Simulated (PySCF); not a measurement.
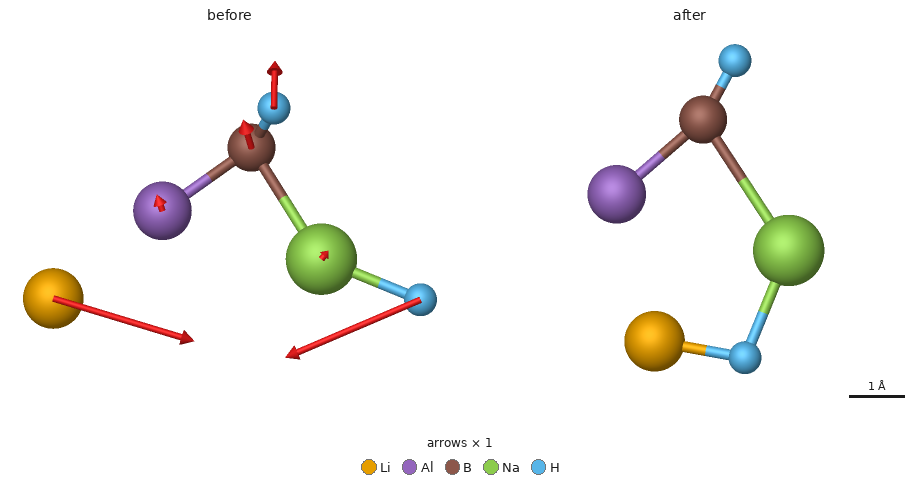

The structure of NaLiAlBH2 before (left) and after (right) a relaxation, at one scale. The red arrows give the displacements, at their true length.

A ball-and-stick model, seen face on.

Method: PySCF, RKS PBE-D4/def2-SVP, density fitting. 

### Summarise the run.

The largest moves after the best rigid fit, 2.70 Å, are those of Li and H atoms. By element the largest moves are Li 2.70 Å, H 2.69 Å, B 0.66 Å, Al 0.33 Å, Na 0.21 Å. Among the contacts that change: H–Li 6.725 → 1.702 Å, Li–Na 4.956 → 2.960 Å, B–Na 2.561 → 2.902 Å, Al–Li 2.582 → 2.808 Å. New bonds form, among them: H–Li (6.73 → 1.70 Å). Among the angles between lasting bonds that change: Al–B–H 121.9° → 158.9°, Na–B–H 93.1° → 118.2°, B–Na–H 143.0° → 124.7°. After 89 geometry steps the energy has fallen by 2.030 eV.

The PySCF run behind this (6 atoms in its input) took 27 min on 2 threads of AMD EPYC 7B13. The host was shared, so the time is rough.
